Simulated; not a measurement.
This input was run:

```
crystal:
  lattice:
    - [-2.0016101, 2.0016101, 8.5041403]
    - [2.0016101, -2.0016101, 8.5041403]
    - [2.0016101, 2.0016101, -8.5041403]
  atoms:
    - { symbol: Ga, position: [0.829277, 0.829277, 0.0] }
    - { symbol: Ga, position: [0.5, 0.5, 0.0] }
    - { symbol: Ga, position: [0.170723, 0.170723, 0.0] }
    - { symbol: P, position: [0.75, 0.25, 0.5] }
    - { symbol: As, position: [0.414677, 0.914677, 0.5] }
    - { symbol: As, position: [0.085323, 0.585323, 0.5] }
basis:
  ecutwfc: 420
kpoints:
  mp_grid: { grid: [12, 12, 12] }
  band_path:
    path:
      - [[0.0, 0.0, 0.0], [0.0, 0.0, 0.5], [0.25, 0.25, 0.25], [0.0, 0.5, 0.0], [0.0, 0.0, 0.0], [0.5, 0.5, -0.5], [0.26384963, 0.73615037, -0.26384963]]
      - [[-0.26384963, 0.26384963, 0.26384963], [0.0, 0.0, 0.0]]
      - [[0.0, 0.0, 0.5], [-0.02769926, 0.02769926, 0.5]]
      - [[0.5, 0.5, -0.02769926], [0.5, 0.5, -0.5]]
    npoints: 14
hamiltonian:
  xc: pbe
scf:
  occupations: { method: gaussian, width: 0.02 }
  n_extra_bands: 15
output:
  forces: true
  stress: true
  eigenvalues: true
  populations: true
  dos: { projected: true, de: 0.02, nscf_kmesh: { grid: [18, 18, 18] } }
  bader: true
  write_density: true
  write_potential: true
  elf: true
  volumetric_format: npy
```

Run as:
```bash
dft run input.yaml --threads 4 --pin off --max-ram 8192MiB --backend cpu --events-out ev --progress --plain --runs-dir out
```

Predict the main features of the band structure and density of states. The path is Γ–X–P–N–Γ–M–S|S0–Γ|X–R|G–M.

The bands leave a gap. The gap along this path is 0.58 eV and direct: both edges lie at Γ. Two bands meet at the valence-band top at Γ: it is doubly degenerate (spin aside). The next level lies only 0.05 eV lower. The top valence band spans 2.7 eV and the lowest conduction band 2.7 eV. The direct gaps are 2.38 eV at M, 0.58 eV at Γ and 4.11 eV at X.

The structure is an invented one, so it need not be a known or stable phase.

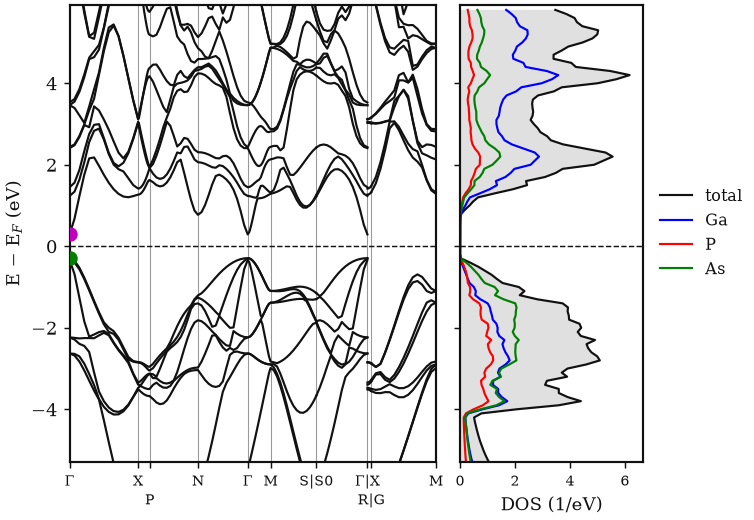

Band structure and density of states. Energies are counted from the Fermi level. The partial curves are projected on Löwdin-orthogonalised atomic shells.

The PBE single point behind this (6 atoms in its input) needed 2.8 min of wall time on 4 threads of Arm Neoverse V2, with a peak memory of 2 GiB. The host was shared, and the program was a development build.
